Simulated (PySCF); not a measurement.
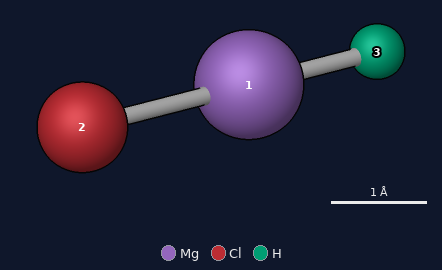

Figure 1. The structure as given in the input (ball-and-stick view, seen at an oblique angle; atoms are numbered from 1 in the order of the input). Sticks mark near contacts. Bond lengths as drawn: Cl–Mg 2.19 Å and H–Mg 1.69 Å.

## Single-point calculation of MgHCl

- system: MgHCl
- method: B2PLYP/STO-3G, RKS (PySCF 2.14.0)

The geometry comes from this level: PBE0-D4/def2-TZVP.

Input file (run.py):
```python
from pyscf import gto, dft, mp

molecule = gto.Mole()
molecule.atom = 'geometry.xyz'
molecule.max_memory = 1860
molecule.verbose = 3
molecule.charge = 0
molecule.basis = 'sto-3g'
molecule.spin = 0
molecule.build()

mf = dft.RKS(molecule, xc='0.53*HF + 0.47*B88, 0.73*LYP')
mf.conv_tol = 1e-10
mf.grids.level = 5
mf.kernel()
if not mf.converged:
    mf = mf.newton().run(mf.mo_coeff, mf.mo_occ)

pt = mp.MP2(mf, frozen=6).run()
etot = mf.e_tot + 0.27 * pt.e_corr
print('PT2 part  %.8f' % (0.27 * pt.e_corr))
print('E(%s) = %.9f' % ('B2PLYP', etot))
```

File geometry.xyz:
```
3

Mg    -0.150000    -0.002000    -0.082600
Cl     1.766500    -0.265500     0.937500
H     -1.627500     0.202700    -0.868200
```

Run as:
```bash
OMP_NUM_THREADS=1 python run.py
```

Output:
```
converged SCF energy = -653.13141293027
E(RMP2) = -653.181410171232  E_corr = -0.0499972409617928
E(SCS-RMP2) = -653.183791331493  E_corr = -0.0523784012223378
PT2 part  -0.01349926
E(B2PLYP) = -653.144912185
```

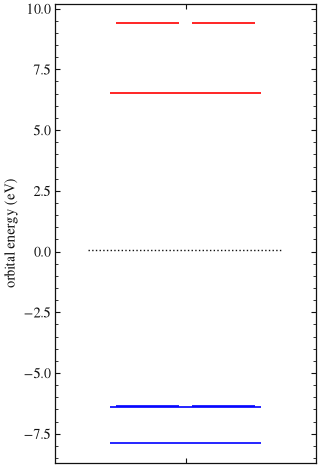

Figure 2. Orbital energies near the frontier; the dotted line parts filled from empty levels, and levels within 0.02 eV of each other stand side by side. Highest filled −6.35 eV, lowest empty 6.52 eV, 12.87 eV apart.

Key numbers:

```json
{"quantity": "outcome", "value": "converged"}
{"quantity": "total energy", "value": "−653.144912 hartree"}
{"quantity": "SCF energy", "value": "−653.131413 hartree"}
{"quantity": "basis functions", "value": "19"}
{"quantity": "HOMO", "value": "−6.35 eV"}
{"quantity": "LUMO", "value": "6.52 eV"}
{"quantity": "dipole moment", "value": "3.08 D"}
{"quantity": "hardware", "value": "1 thread of Arm Neoverse V1, 24 GiB of memory available, shared host"}
{"quantity": "wall time", "value": "3.3 s"}
{"quantity": "peak memory", "value": "0.17 GiB"}
```
